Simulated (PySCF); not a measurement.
**NMR shielding calculation, with input and output: C$_{5}$H$_{12}$Si$_{2}$**

C$_{5}$H$_{12}$Si$_{2}$, SMILES C#C[C@@H]([SiH3])[C@H](C)[SiH3], computed with GIAO PBE0/pcSseg-1 NMR shielding, non-relativistic, gas phase (PySCF 2.14.0).

The geometry comes from this level: GFN2-xTB, MD frame at 425 fs, 600 K. It belongs to a series of runs on one base structure; here: MD frame at 425 fs, 600 K. Figures and captions count atoms from 1; the log counts them from 0 in places.

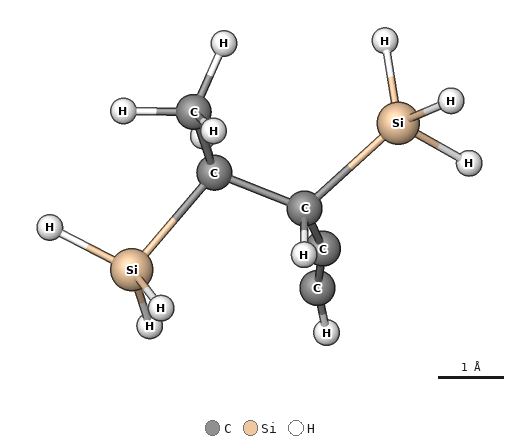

The structure as given in the input (ball-and-stick view, seen at a tilt). Bond lengths as drawn: C–C 1.21 to 1.52 Å, C–H 1.02 to 1.16 Å, C–Si 1.98 to 2.00 Å and H–Si 1.43 to 1.51 Å.

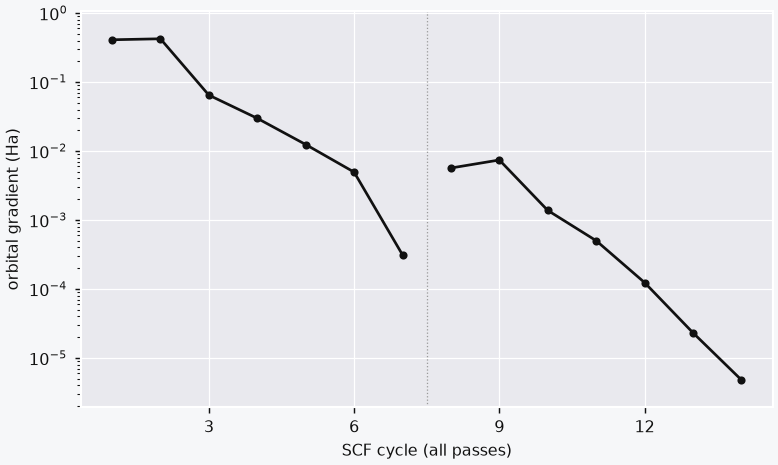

Convergence of the self-consistent field: orbital gradient against the SCF cycle. The dotted line marks the change from a coarse to the final integration grid. The first 7 cycles use a coarse grid, the final grid takes over at cycle 8, and the field converges after 14 cycles in all.

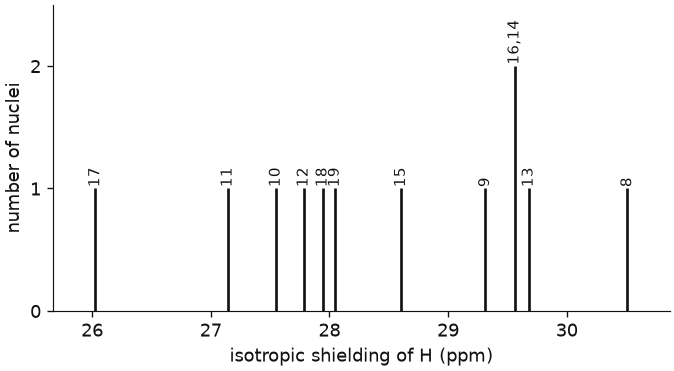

Isotropic shieldings of the hydrogen nuclei in this fixed geometry, labelled by atom number; shielding grows to the right, so chemical shift grows to the left. The least shielded is H17 (26.0 ppm), the most shielded H8 (30.5 ppm).

These pictures come from the run below.

### Input
```
{"job": {"kind": "nmr", "xc": "PBE0", "basis": "pcSseg-1", "pop": false}, "charge": 0, "multiplicity": 1}
C      0.873400     1.771800    -0.875600
C      0.944800     0.590000    -0.635700
C      0.640700    -0.754100    -0.274200
Si     2.398100    -1.548700     0.172900
C     -0.400900    -0.820200     0.812500
C     -0.588500    -2.162600     1.493100
Si    -2.203200    -0.498600    -0.001000
H      0.902200     2.667500    -1.358700
H      0.164500    -1.299600    -1.091600
H      2.881500    -1.258800     1.547200
H      2.992800    -2.848800    -0.170200
H      3.310300    -0.774800    -0.670100
H     -0.112700    -0.098300     1.607800
H     -0.676200    -3.100800     0.845400
H      0.246700    -2.541600     2.207000
H     -1.555900    -2.058100     1.983100
H     -2.012800     0.881600    -0.586200
H     -2.327700    -1.560800    -1.027600
H     -3.088800    -0.597000     1.119200
```

The first line tells a small driver script what to run in PySCF; the rest is the geometry in Å.

Command:
```bash
OMP_NUM_THREADS=1 python <driver script> task.json out
```

### Log
```
coarse grid: 16120 points
cycle   1  E = -775.9725418296  dE =  4.417e-01  |g| = 4.100e-01  |ddm| = 3.893e+00
cycle   2  E = -775.9691218410  dE =  3.420e-03  |g| = 4.238e-01  |ddm| = 1.088e+00
cycle   3  E = -776.0178159938  dE = -4.869e-02  |g| = 6.469e-02  |ddm| = 6.252e-01
cycle   4  E = -776.0187112665  dE = -8.953e-04  |g| = 2.983e-02  |ddm| = 9.925e-02
cycle   5  E = -776.0188939126  dE = -1.826e-04  |g| = 1.244e-02  |ddm| = 3.464e-02
cycle   6  E = -776.0189266301  dE = -3.272e-05  |g| = 4.951e-03  |ddm| = 1.336e-02
cycle   7  E = -776.0189331327  dE = -6.503e-06  |g| = 3.132e-04  |ddm| = 4.811e-03
final grid: 144360 points
cycle   8  E = -776.0608824981  dE = -2.890e-05  |g| = 5.676e-03  |ddm| = 3.464e-02
cycle   9  E = -776.0608761992  dE =  6.299e-06  |g| = 7.420e-03  |ddm| = 1.430e-02
cycle  10  E = -776.0608908689  dE = -1.467e-05  |g| = 1.379e-03  |ddm| = 8.489e-03
cycle  11  E = -776.0608912901  dE = -4.212e-07  |g| = 5.021e-04  |ddm| = 1.444e-03
cycle  12  E = -776.0608913489  dE = -5.875e-08  |g| = 1.241e-04  |ddm| = 4.559e-04
cycle  13  E = -776.0608913526  dE = -3.747e-09  |g| = 2.322e-05  |ddm| = 1.478e-04
cycle  14  E = -776.0608913527  dE = -1.235e-10  |g| = 4.815e-06  |ddm| = 3.123e-05
converged SCF energy = -776.0608913527

GIAO shielding tensors (ppm)
atom      isotropic    diamagn.    paramagn.     s11        s22        s33       span
  0 C      102.814     260.379    -157.565     34.513     42.111    231.820    197.307
  1 C       87.843     268.519    -180.676    -27.252     -2.496    293.276    320.528
  2 C      161.684     249.842     -88.157    141.943    167.565    175.545     33.602
  3 Si     427.765     878.231    -450.466    377.172    400.341    505.781    128.609
  4 C      154.805     247.052     -92.248    138.238    155.692    170.483     32.245
  5 C      159.502     245.866     -86.363    141.009    150.403    187.095     46.086
  6 Si     397.686     881.489    -483.803    346.473    397.414    449.171    102.698
  7 H       30.511      34.067      -3.556     25.258     25.931     40.344     15.086
  8 H       29.313      32.344      -3.032     25.753     29.222     32.963      7.210
  9 H       27.548      28.367      -0.819     24.319     25.383     32.942      8.623
 10 H       27.142      27.785      -0.643     23.534     24.738     33.154      9.620
 11 H       27.782      28.097      -0.315     23.695     27.025     32.627      8.932
 12 H       29.679      32.472      -2.792     25.849     29.565     33.624      7.775
 13 H       29.563      28.608       0.955     26.340     27.659     34.690      8.349
 14 H       28.603      26.978       1.625     24.353     26.458     34.998     10.645
 15 H       29.556      29.066       0.490     23.209     29.296     36.164     12.955
 16 H       26.026      29.870      -3.844     21.311     26.588     30.180      8.868
 17 H       27.942      30.638      -2.696     25.239     26.695     31.892      6.653
 18 H       28.046      31.245      -3.199     24.372     26.091     33.674      9.302
```

### Key numbers

| quantity | value |
| --- | --- |
| outcome | converged |
| total energy | −776.060891 hartree |
| HOMO | −7.21 eV |
| LUMO | −0.09 eV |
| dipole moment | 2.00 D |
| isotropic shielding, C | 87.8 to 161.7 ppm |
| isotropic shielding, Si | 397.7 to 427.8 ppm |
| isotropic shielding, H | 26.0 to 30.5 ppm |
| hardware | 1 CPU thread, shared host |
| wall time | 27 s |
| peak memory | 0.85 GiB |

Hardware: one thread of Arm Neoverse V1. The machine was shared with other jobs.
